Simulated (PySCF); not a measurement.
# Si₄H₁₀O₃: runs on many settings

Which settings matter for Si₄H₁₀O₃ (`[SiH3]O[SiH](O[SiH3])O[SiH3]`)?

Programs: PySCF 2.14.0, with density-fitted response routines of our own. Each step states its level of theory. These are calculated values for one molecule, in the gas phase or a continuum, unless marked as measured. Atoms count from 0, in the outputs and in this text.

### Step 1. The molecule as given

17 atoms, charge 0, multiplicity 1; geometry from: GFN2-xTB.

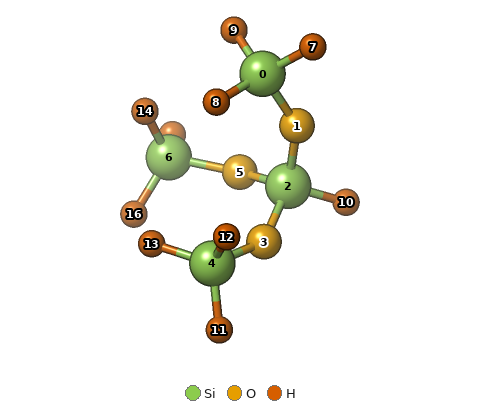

The starting geometry (silicon green, oxygen amber, hydrogen orange), atoms numbered.

### Step 2. Nuclear shieldings: PBE0/pcSseg-1

What the job is given:

```
{"job": {"kind": "nmr", "xc": "PBE0", "basis": "pcSseg-1", "pop": false, "scf": {"level_shift": 0.2}}, "charge": 0, "multiplicity": 1}
Si     0.172149     2.486405    -0.281014
O      0.186958     1.481638     0.991002
Si     0.191365    -0.059748     1.464092
O     -1.215256    -0.750030     1.083970
Si    -2.277071    -1.039814    -0.106036
O      1.396695    -0.850695     0.741903
Si     1.966020    -1.401540    -0.672685
H     -0.184552     3.762817     0.332843
H     -0.818840     2.039908    -1.263962
H      1.510585     2.502975    -0.873908
H      0.375219    -0.116441     2.890797
H     -3.106161    -2.096372     0.467605
H     -3.030676     0.188381    -0.364854
H     -1.573309    -1.470857    -1.317137
H      1.819394    -0.377226    -1.710582
H      3.364633    -1.681366    -0.359125
H      1.215847    -2.606004    -1.032817
```

Method: GIAO PBE0/pcSseg-1 NMR shielding, non-relativistic, gas phase.

On the command line:

```console
> OMP_NUM_THREADS=1 python probes_run.py task.json out
```

This one command runs all jobs of the session in turn.

The log of the run:

```text
final grid: 135048 points
cycle   1  E = -1388.8230151569  dE =  8.159e-01  |g| = 1.194e+00  |ddm| = 3.751e+00
cycle   2  E = -1388.8223625283  dE =  6.526e-04  |g| = 1.264e+00  |ddm| = 1.430e+00
cycle   3  E = -1389.0747365149  dE = -2.524e-01  |g| = 1.896e-01  |ddm| = 5.232e-01
cycle   4  E = -1389.0822409818  dE = -7.504e-03  |g| = 1.744e-02  |ddm| = 1.504e-01
cycle   5  E = -1389.0823690952  dE = -1.281e-04  |g| = 6.913e-03  |ddm| = 3.804e-02
cycle   6  E = -1389.0823826670  dE = -1.357e-05  |g| = 1.777e-03  |ddm| = 1.068e-02
cycle   7  E = -1389.0823839747  dE = -1.308e-06  |g| = 3.952e-04  |ddm| = 3.623e-03
cycle   8  E = -1389.0823841002  dE = -1.255e-07  |g| = 1.800e-04  |ddm| = 1.228e-03
cycle   9  E = -1389.0823841177  dE = -1.744e-08  |g| = 7.676e-05  |ddm| = 4.180e-04
cycle  10  E = -1389.0823841204  dE = -2.718e-09  |g| = 2.011e-05  |ddm| = 1.493e-04
cycle  11  E = -1389.0823841207  dE = -3.329e-10  |g| = 6.175e-06  |ddm| = 5.484e-05
level shift removed, Fock matrix diagonalised once more
converged SCF energy = -1389.0823841207

GIAO shielding tensors (ppm)
atom      isotropic    diamagn.    paramagn.     s11        s22        s33       span
  0 Si     392.035     880.999    -488.964    355.628    362.069    458.408    102.780
  1 O      281.821     402.538    -120.717    242.565    298.255    304.641     62.076
  2 Si     425.412     882.751    -457.339    420.634    420.804    434.797     14.163
  3 O      281.803     402.535    -120.732    242.248    298.208    304.953     62.705
  4 Si     392.065     881.007    -488.942    355.616    362.146    458.433    102.817
  5 O      281.796     402.548    -120.752    242.302    297.912    305.176     62.874
  6 Si     391.983     881.003    -489.019    355.657    362.042    458.251    102.595
  7 H       26.537      29.033      -2.497     22.860     24.576     32.174      9.314
  8 H       26.332      32.288      -5.956     22.713     25.917     30.367      7.654
  9 H       26.371      30.763      -4.393     22.913     25.189     31.010      8.098
 10 H       27.733      29.426      -1.693     24.282     24.288     34.628     10.346
 11 H       26.537      29.047      -2.510     22.857     24.575     32.180      9.323
 12 H       26.373      30.747      -4.373     22.927     25.171     31.021      8.094
 13 H       26.334      32.316      -5.982     22.728     25.916     30.356      7.629
 14 H       26.333      32.318      -5.985     22.724     25.925     30.349      7.625
 15 H       26.539      29.045      -2.507     22.863     24.577     32.177      9.314
 16 H       26.372      30.748      -4.376     22.921     25.168     31.026      8.105
```

It took 32 s on 1 thread of Arm Neoverse V1, shared host; peak memory 0.83 GiB.

The references, computed at this level on geometries of the same kind, shield at (ppm): ¹H TMS 31.72, ²⁹Si TMS 349.2, ¹⁷O H2O 336.1. Their shielding less the atom's gives the shift. The references are single molecules in the gas phase, so shifts against H2O, NH3, PH3, H3PO4 or CFCl3 are not on the usual liquid scales and can be off by tens of ppm. Atoms listed in one row are averaged.

| atoms | environment | σ (ppm) | δ (ppm) |
| --- | --- | --- | --- |
| H7, H8, H9, H11, H12 and 4 more | hydrogen on a silicon bonded to O | 26.41 | 5.30 |
| H10 | hydrogen on a silicon bonded to 3 O | 27.73 | 3.98 |
| Si0, Si4, Si6 | silicon bonded to O, 3 H | 392.0 | -42.9 |
| Si2 | silicon bonded to 3 O, H | 425.4 | -76.3 |
| O1, O3, O5 | oxygen bonded to 2 Si | 281.8 | 54.3 |

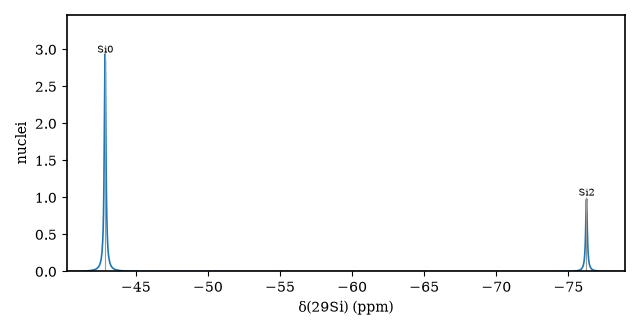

²⁹Si lines at the computed shifts, without couplings. Lines are broadened to a width of 0.13 ppm (Lorentzian).

### Step 3. Shielding tensors: PBE0/pcseg-1

Same as in step 2 but for these lines:

```diff
@@ -1,2 +1,2 @@
-{"job": {"kind": "nmr", "xc": "PBE0", "basis": "pcSseg-1", "pop": false, "scf": {"level_shift": 0.2}}, "charge": 0, "multiplicity": 1}
+{"job": {"kind": "nmr", "xc": "PBE0", "basis": "pcseg-1", "pop": true, "scf": {"damp": 0.2}}, "charge": 0, "multiplicity": 1}
 Si     0.172149     2.486405    -0.281014
```

With the program's defaults for keys left out, this is: GIAO PBE0/pcseg-1 NMR shielding, non-relativistic, gas phase.

The log of the run:

```text
damping 0.20 in the first 6 cycles
final grid: 135048 points
cycle   1  E = -1388.8214529638  dE =  7.816e-01  |g| = 1.081e+00  |ddm| = 4.289e+00
cycle   2  E = -1388.8079543256  dE =  1.350e-02  |g| = 1.102e+00  |ddm| = 1.647e+00
cycle   3  E = -1388.8144239959  dE = -6.470e-03  |g| = 1.100e+00  |ddm| = 1.582e+00
cycle   4  E = -1388.7950886927  dE =  1.934e-02  |g| = 1.133e+00  |ddm| = 1.634e+00
cycle   5  E = -1388.8033729903  dE = -8.284e-03  |g| = 1.127e+00  |ddm| = 1.647e+00
cycle   6  E = -1388.4216791430  dE =  3.817e-01  |g| = 1.790e+00  |ddm| = 2.280e+00
cycle   7  E = -1387.8638404570  dE =  5.578e-01  |g| = 2.505e+00  |ddm| = 3.066e+00
cycle   8  E = -1389.0337441151  dE = -1.170e+00  |g| = 7.319e-02  |ddm| = 1.598e+00
cycle   9  E = -1389.0348522368  dE = -1.108e-03  |g| = 3.017e-02  |ddm| = 1.334e-01
cycle  10  E = -1389.0351007901  dE = -2.486e-04  |g| = 1.753e-03  |ddm| = 4.440e-02
cycle  11  E = -1389.0351015606  dE = -7.705e-07  |g| = 4.940e-04  |ddm| = 3.426e-03
cycle  12  E = -1389.0351016294  dE = -6.877e-08  |g| = 1.906e-04  |ddm| = 8.005e-04
cycle  13  E = -1389.0351016352  dE = -5.870e-09  |g| = 7.996e-05  |ddm| = 1.902e-04
cycle  14  E = -1389.0351016365  dE = -1.205e-09  |g| = 7.059e-06  |ddm| = 7.117e-05
cycle  15  E = -1389.0351016365  dE = -2.001e-11  |g| = 1.096e-06  |ddm| = 1.105e-05
converged SCF energy = -1389.0351016365

GIAO shielding tensors (ppm)
atom      isotropic    diamagn.    paramagn.     s11        s22        s33       span
  0 Si     386.364     881.197    -494.833    349.596    356.905    452.591    102.995
  1 O      280.336     398.104    -117.768    244.493    292.389    304.124     59.631
  2 Si     416.623     882.156    -465.533    415.460    415.660    418.749      3.289
  3 O      280.320     398.084    -117.764    244.211    292.283    304.465     60.254
  4 Si     386.397     881.206    -494.809    349.566    357.023    452.602    103.037
  5 O      280.313     398.091    -117.778    244.233    292.112    304.594     60.362
  6 Si     386.334     881.208    -494.874    349.616    356.957    452.429    102.814
  7 H       26.617      29.053      -2.436     22.843     24.597     32.412      9.569
  8 H       26.395      31.996      -5.601     22.628     25.969     30.589      7.960
  9 H       26.451      30.563      -4.112     22.858     25.292     31.202      8.344
 10 H       27.660      29.581      -1.921     24.073     24.079     34.828     10.755
 11 H       26.618      29.066      -2.448     22.839     24.596     32.418      9.578
 12 H       26.454      30.549      -4.095     22.874     25.275     31.213      8.339
 13 H       26.397      32.024      -5.627     22.644     25.968     30.579      7.935
 14 H       26.396      32.026      -5.630     22.639     25.976     30.573      7.933
 15 H       26.619      29.065      -2.445     22.846     24.598     32.414      9.568
 16 H       26.452      30.549      -4.097     22.869     25.271     31.216      8.348
```

Wall time 29 s (1 thread of Arm Neoverse V1, shared host); peak memory 0.86 GiB.

This run: δ Si0 -45.8, Si2 -76.1, O1 59.2, H7 5.38, H10 4.21 ppm (means over like atoms).

### Step 4. NMR shieldings: PBE0/pcSseg-1

Same as in step 3 but for these lines:

```diff
@@ -1,2 +1,2 @@
-{"job": {"kind": "nmr", "xc": "PBE0", "basis": "pcseg-1", "pop": true, "scf": {"damp": 0.2}}, "charge": 0, "multiplicity": 1}
+{"job": {"kind": "nmr", "xc": "PBE0", "basis": "pcSseg-1", "pop": false, "scf": {"conv": 1e-11}}, "charge": 0, "multiplicity": 1}
 Si     0.172149     2.486405    -0.281014
```

Method: GIAO PBE0/pcSseg-1 NMR shielding, non-relativistic, gas phase.

The log of the run:

```text
final grid: 135048 points
cycle   1  E = -1388.8302159577  dE =  8.087e-01  |g| = 1.223e+00  |ddm| = 3.843e+00
cycle   2  E = -1388.4494537833  dE =  3.808e-01  |g| = 1.866e+00  |ddm| = 2.175e+00
cycle   3  E = -1389.0807734327  dE = -6.313e-01  |g| = 8.357e-02  |ddm| = 1.535e+00
cycle   4  E = -1389.0822408298  dE = -1.467e-03  |g| = 2.654e-02  |ddm| = 1.215e-01
cycle   5  E = -1389.0823818739  dE = -1.410e-04  |g| = 3.339e-03  |ddm| = 3.160e-02
cycle   6  E = -1389.0823839813  dE = -2.107e-06  |g| = 8.183e-04  |ddm| = 4.203e-03
cycle   7  E = -1389.0823841094  dE = -1.280e-07  |g| = 2.433e-04  |ddm| = 1.012e-03
cycle   8  E = -1389.0823841186  dE = -9.208e-09  |g| = 1.096e-04  |ddm| = 2.261e-04
cycle   9  E = -1389.0823841207  dE = -2.110e-09  |g| = 1.337e-05  |ddm| = 8.558e-05
cycle  10  E = -1389.0823841208  dE = -4.093e-11  |g| = 2.351e-06  |ddm| = 1.751e-05
cycle  11  E = -1389.0823841208  dE = -4.093e-12  |g| = 3.892e-07  |ddm| = 3.054e-06
converged SCF energy = -1389.0823841208

GIAO shielding tensors (ppm)
atom      isotropic    diamagn.    paramagn.     s11        s22        s33       span
  0 Si     392.035     880.999    -488.964    355.628    362.069    458.408    102.780
  1 O      281.821     402.538    -120.717    242.565    298.256    304.642     62.076
  2 Si     425.412     882.751    -457.339    420.634    420.804    434.797     14.163
  3 O      281.804     402.535    -120.731    242.248    298.209    304.953     62.705
  4 Si     392.065     881.007    -488.942    355.616    362.146    458.433    102.817
  5 O      281.797     402.548    -120.751    242.302    297.913    305.176     62.874
  6 Si     391.983     881.003    -489.019    355.657    362.042    458.251    102.595
  7 H       26.537      29.033      -2.497     22.860     24.576     32.174      9.314
  8 H       26.332      32.288      -5.956     22.713     25.917     30.367      7.654
  9 H       26.371      30.763      -4.393     22.913     25.189     31.010      8.098
 10 H       27.733      29.426      -1.693     24.282     24.288     34.628     10.346
 11 H       26.537      29.047      -2.510     22.857     24.575     32.180      9.323
 12 H       26.373      30.747      -4.373     22.927     25.171     31.021      8.094
 13 H       26.333      32.316      -5.983     22.728     25.916     30.356      7.629
 14 H       26.333      32.318      -5.985     22.724     25.925     30.349      7.625
 15 H       26.539      29.045      -2.507     22.863     24.577     32.177      9.314
 16 H       26.372      30.748      -4.376     22.921     25.168     31.026      8.105
```

Run time: 31 s. Hardware: 1 thread of Arm Neoverse V1, shared host; peak memory 0.97 GiB.

This run: δ Si0 -42.9, Si2 -76.3, O1 54.3, H7 5.30, H10 3.98 ppm (means over like atoms).

(Part 1 of 2 ends here.)
